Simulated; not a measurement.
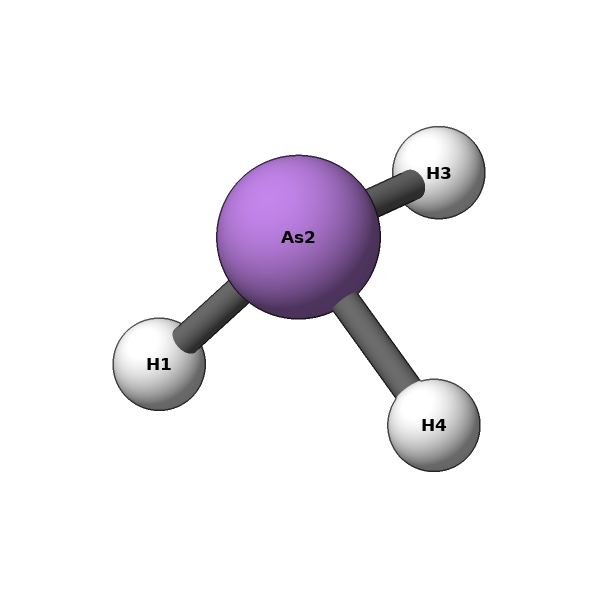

The questions are on Mulliken charges. The computed structure is the end point of a PBE0-D4/def2-TZVP optimisation. Method: RKS PBE0-D4/def2-TZVP.

List the Mulliken charges.

```json
{"atom": "H1", "value (e)": "0.07"}
{"atom": "As2", "value (e)": "−0.21"}
{"atom": "H3", "value (e)": "0.07"}
{"atom": "H4", "value (e)": "0.07"}
```

Mulliken values depend strongly on the basis set and can even reverse the polarity of a bond.

Run time: the PBE0-D4/def2-TZVP relaxation behind this (4 atoms in its input) took 1.1 s (wall time) on 8 threads of Arm Neoverse V2. The host was shared, so the time is rough. The program was a development build.
